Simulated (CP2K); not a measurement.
**C3H7B (SMILES B/C=C/C): PM3**

Aim: the vertical electron affinity of C3H7B at PM3, from 2 runs. 

The calculation is run with CP2K 2026.2.

2 further runs of the same task are left out: 2 set aside as unsound or not needed.

## (1) The molecule

The species is C3H7B (11 atoms), meant as a singlet with charge 0. As SMILES, `B/C=C/C`. The coordinates come from a GFN2-xTB relaxation.

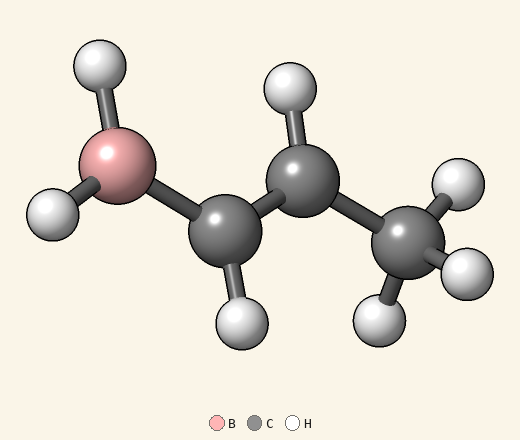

The structure, seen from a chosen angle (boron pink, carbon grey, hydrogen white).

## (2) Energy and gradient at PM3

File run.inp:

```
&GLOBAL
  PROJECT_NAME run
  RUN_TYPE ENERGY_FORCE
  PRINT_LEVEL MEDIUM
&END GLOBAL

&FORCE_EVAL
  METHOD QS
  &DFT
    CHARGE 0
    MULTIPLICITY 1
    ! Quickstep
    &QS
      METHOD PM3
      EPS_DEFAULT 1.0E-10
      &SE
        &COULOMB
          CUTOFF [angstrom] 50
          RC_RANGE [angstrom] 0
        &END COULOMB
        &EXCHANGE
          CUTOFF [angstrom] 50
          RC_RANGE [angstrom] 0
        &END EXCHANGE
      &END SE
    &END QS
    ! no periodic images
    &POISSON
      PERIODIC NONE
      POISSON_SOLVER ANALYTIC
    &END POISSON
    &SCF
      SCF_GUESS ATOMIC
      EPS_SCF 1.0E-07
      MAX_SCF 80
      &DIAGONALIZATION
        ALGORITHM STANDARD
      &END DIAGONALIZATION
      &MIXING
        METHOD DIRECT_P_MIXING
        ALPHA 0.4
      &END MIXING
    &END SCF
    &PRINT
      &MOMENTS
        PERIODIC F
        REFERENCE COM
        MAX_MOMENT 1
      &END MOMENTS
      &MO ON
        ENERGIES T
        OCCUPATION_NUMBERS T
        NDIGITS 6
        &EACH
          QS_SCF 0
        &END EACH
        ADD_LAST NUMERIC
      &END MO
      &HIRSHFELD OFF
      &END HIRSHFELD
    &END PRINT
  &END DFT
  ! structure
  &SUBSYS
    &CELL
      ABC [angstrom] 18.3 20.9 19
      PERIODIC NONE
    &END CELL
    &COORD
      UNIT bohr
      B     -1.1553597     3.8279426     0.8010360
      C     -0.2709489     1.0792604     1.0651819
      C      0.0939761    -0.4767401    -0.8995096
      C      0.9512314    -3.1563529    -0.6826636
      H     -1.5446054     4.6670188    -1.2079318
      H     -1.4455460     5.0900907     2.5933656
      H      0.0920675     0.2882210     2.9253149
      H     -0.2419794     0.2158634    -2.7947916
      H     -0.3750539    -4.2373707     0.4638711
      H      2.7815257    -3.2456613     0.2592137
      H      1.1146927    -4.0522909    -2.5231056
    &END COORD
    &TOPOLOGY
      &CENTER_COORDINATES
      &END CENTER_COORDINATES
    &END TOPOLOGY
  &END SUBSYS
  ! extra output
  &PRINT
    &FORCES ON
    &END FORCES
  &END PRINT
&END FORCE_EVAL
```

Command:

```bash
OMP_NUM_THREADS=1 cp2k.psmp -i run.inp > run.out 2>&1
```

What it wrote:

```text
CP2K| version string:                                       CP2K version 2026.2
[...]
 GLOBAL| Method name                                                        CP2K
[...]
 GLOBAL| Run type                                                   ENERGY_FORCE
[...]
                             - Atoms:                                         11
[...]
                             - Spherical basis functions:                     23
[...]
 Number of electrons:                                                         22
[...]
     1 P_Mix/Diag. 0.40E+00    0.0     0.82787469       -12.6387368793 -1.26E+01
[...]
    19 DIIS/Diag.  0.30E-07    0.0     0.00000004       -19.1209216281 -1.10E-13
  *** SCF run converged in    19 steps ***
  Core-core repulsion energy [eV]:                           1252.87055691181126
  Core Hamiltonian energy [eV]:                              -758.23930038768299
  Two-electron integral energy [eV]:                        -2029.87598927644945
  Electronic energy [eV]:                                   -1773.17729502590782
  Total energy [eV]:                                         -520.30673811409645
  Atomic reference energy [eV]:                               521.24430769857918
  Heat of formation [kcal/mol]:                                21.62086996171510
[...]
 SE_DIPOLE| Moment [Debye]         -0.20581257       0.70674039       0.26401394
 SE_DIPOLE| Derivative [a.u.]       0.00000000       0.00000000       0.00000000
 ENERGY| Total FORCE_EVAL ( QS ) energy [hartree]            -19.120921628127114
 FORCES| Atomic forces [hartree/bohr]
 FORCES|   Atom     x               y               z               |f|
 FORCES|      1  3.83361676E-03 -1.21981580E-02 -4.27035875E-04   1.27935154E-02
 FORCES|      2  4.90218246E-03 -1.80155714E-02 -8.60926482E-03   2.05599525E-02
 FORCES|      3 -1.19773889E-04  3.13320370E-03  1.05394027E-02   1.09959229E-02
 FORCES|      4 -4.91408874E-03  1.70352748E-02  4.46153388E-03   1.82826186E-02
 FORCES|      5 -2.27290660E-03  5.98383528E-03 -6.49078123E-03   9.11606440E-03
 FORCES|      6 -1.65360491E-03  6.34627324E-03  5.55101570E-03   8.59205264E-03
 FORCES|      7 -6.92740205E-04  3.65271595E-03  5.95108505E-03   7.01695347E-03
 FORCES|      8 -1.39748472E-03  2.51723608E-03 -9.21424684E-03   9.65358928E-03
 FORCES|      9 -3.85202190E-03 -4.14414045E-03  2.05053698E-03   6.01802913E-03
 FORCES|     10  5.52140358E-03 -1.04371237E-03  1.37164333E-03   5.78417137E-03
 FORCES|     11  6.45418155E-04 -3.26695681E-03 -5.18388884E-03   6.16135333E-03
 FORCES| Sum    -2.35922393E-16 -9.02056208E-17 -4.99600361E-16
 FORCES| Total atomic force                                       5.59818676E-16
[...]
```

It took 1.4 s on 1 thread of Intel Xeon Platinum 8259CL at 2.50GHz (Skylake/Cascade Lake), shared host; peak memory 0.18 GiB.

## (3) The doublet anion at the same level

File molecule.inp:

```
&GLOBAL
  PROJECT molecule
  RUN_TYPE ENERGY_FORCE
  PRINT_LEVEL MEDIUM
&END
&FORCE_EVAL
  METHOD QUICKSTEP
  &DFT
    CHARGE -1
    MULTIPLICITY 2
    UKS T
    &QS
      METHOD PM3
      EPS_DEFAULT 1.0E-10
      &SE
        &COULOMB
          CUTOFF [angstrom] 50
          RC_RANGE [angstrom] 0
        &END
        &EXCHANGE
          CUTOFF [angstrom] 50
          RC_RANGE [angstrom] 0
        &END
      &END
    &END
    &POISSON
      PERIODIC NONE
      POISSON_SOLVER ANALYTIC
    &END
    &SCF
      SCF_GUESS ATOMIC
      EPS_SCF 1.0E-07
      MAX_SCF 100
      ADDED_MOS 8
      &DIAGONALIZATION
        ALGORITHM STANDARD
      &END
      &MIXING
        METHOD DIRECT_P_MIXING
        ALPHA 0.4
      &END
    &END
    &PRINT
      &MOMENTS
        PERIODIC F
        REFERENCE COM
        MAX_MOMENT 1
      &END
      &MO ON
        ENERGIES T
        OCCUPATION_NUMBERS T
        NDIGITS 6
        &EACH
          QS_SCF 0
        &END
        ADD_LAST NUMERIC
      &END
      &HIRSHFELD OFF
      &END
    &END
  &END
  &SUBSYS
    &CELL
      ABC [angstrom] 18.3 20.9 19
      PERIODIC NONE
    &END
    &COORD
      UNIT bohr
      B     -1.1553597     3.8279426     0.8010360
      C     -0.2709489     1.0792604     1.0651819
      C      0.0939761    -0.4767401    -0.8995096
      C      0.9512314    -3.1563529    -0.6826636
      H     -1.5446054     4.6670188    -1.2079318
      H     -1.4455460     5.0900907     2.5933656
      H      0.0920675     0.2882210     2.9253149
      H     -0.2419794     0.2158634    -2.7947916
      H     -0.3750539    -4.2373707     0.4638711
      H      2.7815257    -3.2456613     0.2592137
      H      1.1146927    -4.0522909    -2.5231056
    &END
    &TOPOLOGY
      &CENTER_COORDINATES
      &END
    &END
  &END
  &PRINT
    &FORCES ON
    &END
  &END
&END
```

Command:

```bash
OMP_NUM_THREADS=1 cp2k.psmp -i molecule.inp > molecule.out 2>&1
```

What it wrote:

```text
CP2K| version string:                                       CP2K version 2026.2
[...]
 GLOBAL| Method name                                                        CP2K
[...]
 GLOBAL| Run type                                                   ENERGY_FORCE
[...]
                             - Atoms:                                         11
[...]
                             - Spherical basis functions:                     23
[...]
 Number of electrons:                                                         12
[...]
     1 P_Mix/Diag. 0.40E+00    0.0     0.39832005       -12.7678852246 -1.28E+01
[...]
    46 DIIS/Diag.  0.57E-07    0.0     0.00000010       -19.1236127274 -1.42E-14
  *** SCF run converged in    46 steps ***
  Core-core repulsion energy [eV]:                           1252.87055691181126
  Core Hamiltonian energy [eV]:                              -779.90543655042450
  Two-electron integral energy [eV]:                        -1986.69017402346367
  Electronic energy [eV]:                                   -1773.25052356215656
  Total energy [eV]:                                         -520.37996665034507
  Atomic reference energy [eV]:                               521.24430769857918
  Heat of formation [kcal/mol]:                                19.93217966510043
[...]
 SE_DIPOLE| Moment [Debye]         -1.55672577       5.12214152       0.90753617
 SE_DIPOLE| Derivative [a.u.]       0.00000000       0.00000000       0.00000000
 ENERGY| Total FORCE_EVAL ( QS ) energy [hartree]            -19.123612727434526
 FORCES| Atomic forces [hartree/bohr]
 FORCES|   Atom     x               y               z               |f|
 FORCES|      1  1.96803375E-02 -6.13830017E-02  4.46150320E-03   6.46149641E-02
 FORCES|      2 -1.75805584E-02  6.08179428E-02  2.77194854E-02   6.91105496E-02
 FORCES|      3  8.41475820E-03 -3.31397955E-02 -3.35956557E-02   4.79345625E-02
 FORCES|      4 -6.67036113E-03  2.27072278E-02  4.48693363E-03   2.40882645E-02
 FORCES|      5 -3.16917941E-03  8.22055124E-03 -9.33498008E-03   1.28360046E-02
 FORCES|      6 -2.45745770E-03  9.54483306E-03  8.87891054E-03   1.32656696E-02
 FORCES|      7 -7.20509125E-04  3.50279882E-03  5.25771535E-03   6.35864007E-03
 FORCES|      8 -1.00982975E-03  1.86339141E-03 -6.63562134E-03   6.96587785E-03
 FORCES|      9 -3.51425753E-03 -5.67698007E-03  2.37268110E-03   7.08574092E-03
 FORCES|     10  6.17048074E-03 -2.49764997E-03  1.67735368E-03   6.86488188E-03
 FORCES|     11  8.56576679E-04 -3.95931782E-03 -5.28832575E-03   6.66155465E-03
 FORCES| Sum     5.55111512E-17 -2.91433544E-16  1.66533454E-16
 FORCES| Total atomic force                                       3.40218150E-16
[...]
```

It took 1.9 s on 1 thread of Intel Xeon Platinum 8259CL at 2.50GHz (Skylake/Cascade Lake), shared host; peak memory 0.19 GiB.

## (4) What came out

Level: PM3.

| quantity | value |
| --- | --- |
| singlet C3H7B: total energy | -19.12092 Eh |
| singlet C3H7B: dipole moment | 0.78 D |
| singlet C3H7B: HOMO energy | -10.15 eV |
| singlet C3H7B: heat of formation at this unrelaxed shape | 21.6 kcal/mol |
| singlet C3H7B: largest force on an atom | 1.057 eV/Å |
| doublet anion: total energy | -19.12361 Eh |
| doublet anion: HOMO energy (highest over α and β) | -0.40 eV |
| doublet anion: LUMO energy (lowest over α and β) | 5.59 eV |
| doublet anion: heat of formation at this unrelaxed shape | 19.9 kcal/mol |
| doublet anion: largest force on an atom | 3.554 eV/Å |
| vertical electron affinity (to the doublet anion) | 0.073 eV |

**Reading.** At fixed nuclei the extra electron is bound by 0.07 eV (1.7 kcal/mol). The largest force (singlet C3H7B) is 1.06 eV/Å: the shape isn't a stationary point for this species at this level. A minimal valence basis can't be trusted even for the sign of an electron affinity.
